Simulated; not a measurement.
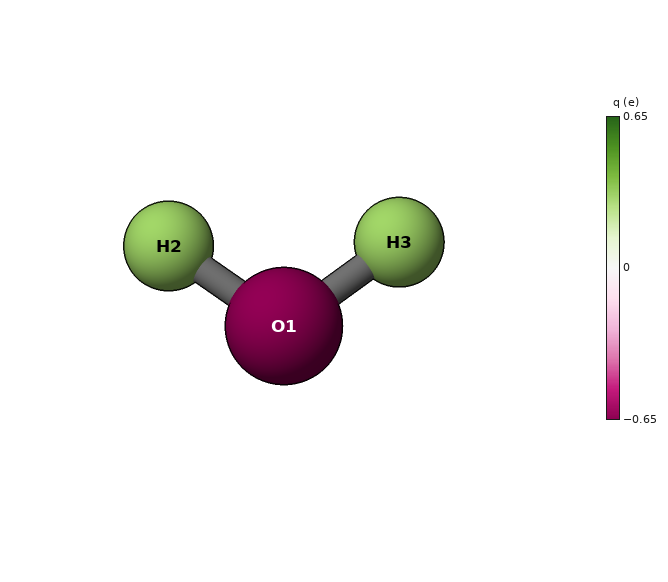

Atoms are coloured by their Mulliken charges. Computed geometry: PBE0-D4/def2-TZVP optimisation. Method: RKS PBE0-D4/def2-TZVP.

Give the Mulliken charges atom by atom.

```tsv
atom	value (e)
O1	−0.65
H2	0.32
H3	0.32
```

Mulliken values depend strongly on the basis set and can even reverse the polarity of a bond.

Timing: the PBE0-D4/def2-TZVP vibrational analysis behind this (3 atoms in its input) took 0.5 s of wall time on 4 threads of Intel Xeon Platinum 8488C. The host was shared with other jobs. The program was a development build.
